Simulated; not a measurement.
A series of calculations on C$_{2}$H$_{5}$ClNOP

## 1. Relaxation

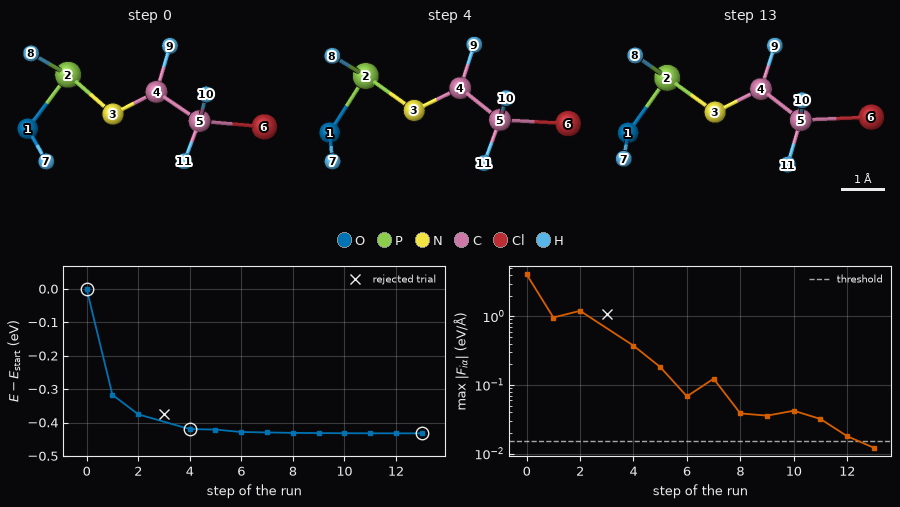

Frames of a relaxation of C2H5ClNOP, marked on the history of the run. A ball-and-stick model, seen at a tilt.

The run was meant to prepare an end point of a later path (torsion) calculation, from a guessed geometry; whether the relaxed structure still is that end point isn't judged here.

Theory: RKS PBE-D4/def2-SVP. Settings: no spin polarisation; force threshold 0.015 eV/Å; at most 40 steps.

What happens along the run?

Answer. The energy falls by 0.432 eV in 12 accepted moves (13 points after the start). The largest force component goes from 4.1 to 0.012 eV/Å. The line search rejected the trial step at point 3 of the run, counted from 0. The atom that moves furthest after the best rigid fit is H7 (0.57 Å). By element the largest moves are H 0.57 Å, Cl 0.35 Å, C 0.14 Å, O 0.14 Å, P 0.12 Å, N 0.08 Å. Among the contacts that change: C4–H9 1.188 → 1.119 Å, N3–C4 1.231 → 1.279 Å, C5–H11 1.060 → 1.106 Å, C5–Cl6 1.768 → 1.807 Å. Bond angles that change, for instance: P2–O1–H7 102.6° → 110.5°, N3–P2–H8 98.7° → 92.1°, O1–P2–H8 96.0° → 101.4°. Among other motions, groups turn about O1–P2 by about 40°. From step 0 to 4: H7 moves most (0.35 Å), energy −0.420 eV. From step 4 to 13: H7 moves most (0.22 Å), energy −0.013 eV.

## 2. Relaxation

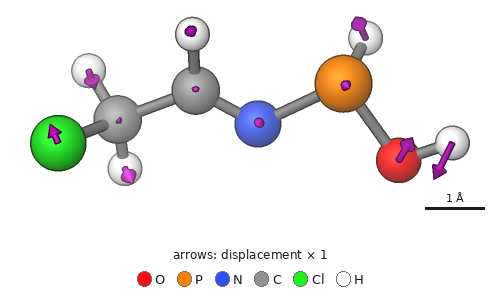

A relaxation of C₂H₅ClNOP. The starting structure is drawn; purple arrows show the displacements, at their true length. The two geometries are superimposed by the best rigid fit.

Style: ball-and-stick. Shown face on.

The run was meant to prepare an end point of a later path (torsion) calculation, from a guessed geometry; whether the relaxed structure still is that end point isn't judged here.

Theory: RKS PBE-D4/def2-SVP.

Input
```yaml
crystal:
  periodic: [false, false, false]
  atoms:
    - { symbol: O, position_ang: [1.2575, -2.7879, -0.1322] }
    - { symbol: P, position_ang: [0.1871, -1.9512, 0.8198] }
    - { symbol: "N", position_ang: [-0.15624, -3.28427, 1.87699] }
    - { symbol: C, position_ang: [-0.79959, -3.07397, 2.90504] }
    - { symbol: C, position_ang: [-1.13255, -4.11304, 3.92093] }
    - { symbol: Cl, position_ang: [-0.3554, -3.76796, 5.47094] }
    - { symbol: H, position_ang: [1.5245, -2.0977, -0.8249] }
    - { symbol: H, position_ang: [-0.94243, -2.08331, -0.07222] }
    - { symbol: H, position_ang: [-1.12037, -1.97599, 3.2276] }
    - { symbol: H, position_ang: [-2.24903, -4.08413, 4.07304] }
    - { symbol: H, position_ang: [-0.84325, -5.0665, 3.55988] }
basis:
  gaussian: { orbitals: def2-SVP }
hamiltonian:
  xc: pbe
  dispersion: d4
relax:
  f_tol: 0.015
  max_steps: 40
```

Command:
```bash
dft run input.yaml --threads 2 --pin off --max-ram 3072MiB --backend cpu --events-out ev --progress --plain --runs-dir out
```

Q: What happened in the run?

A: H7 moves most after the best rigid fit: 0.77 Å. Largest moves by element: H 0.77 Å, O 0.67 Å, Cl 0.38 Å, P 0.20 Å, N 0.18 Å, C 0.10 Å. Among the contacts that change: C4–H9 1.188 → 1.119 Å, N3–C4 1.231 → 1.278 Å, C5–H11 1.060 → 1.106 Å, C5–Cl6 1.768 → 1.811 Å. Among the angles between lasting bonds that change: P2–N3–C4 118.7° → 126.0°, O1–P2–N3 95.2° → 101.6°, P2–O1–H7 102.6° → 107.5°. Among other motions, groups turn about O1–P2 by about 80°, P2–N3 by about 35°. The energy falls by 0.514 eV in 18 accepted moves (19 points after the start). The largest force component goes from 3.4 to 0.0089 eV/Å. The line search rejected the trial step at point 8 of the run, counted from 0.

## 3. Path

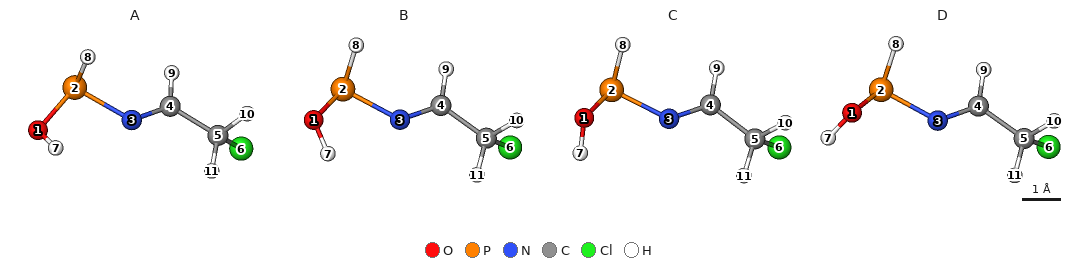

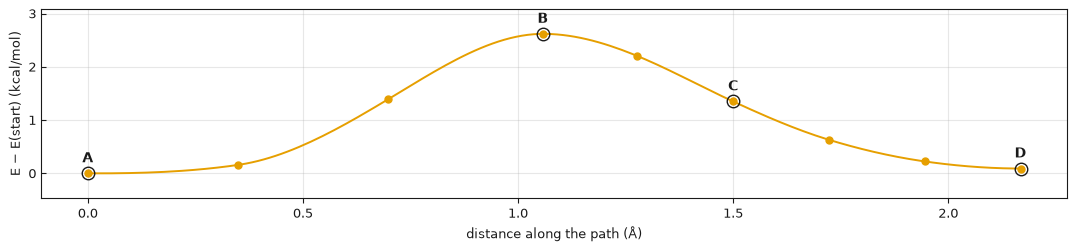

A nudged-elastic-band calculation for C₂H₅ClNOP. Images are numbered from 0 (start) to 8 (end). Frames A to D are images 0, 3, 5, 8. A ball-and-stick model, seen at a tilt.

Method: RKS PBE-D4/def2-SVP. Run with 7 movable images; climbing image; force threshold 0.05 eV/Å; iteration limit 60; starting path by image-dependent pair potential.

**Describe the mechanism and the energy profile.**

The energy climbs by 2.62 kcal/mol to image 3 and then falls by 2.53 kcal/mol, so the end point sits at +0.09 kcal/mol. The motion is a rotation about the O1–P2 bond by about 140°, with a turn of about 35° about P2–N3. No bond forms or breaks between the ends. Among the angles between lasting bonds that change up to the highest image: N3–P2–H8 92.1° → 98.3°, P2–N3–C4 122.3° → 126.9°. The band converged in 11 iterations. The largest component of the band force went from 0.7 to 0.039 eV/Å. The climbing image converged on the top of the path. Its vibrational analysis gives one imaginary mode (339i cm⁻¹), as a transition state must have.

The run took 5.2 min on 2 threads of Intel(R) Xeon(R) Processor @ 2.50GHz (Skylake/Cascade Lake), with other jobs on the host, peak memory 0.17 GiB.
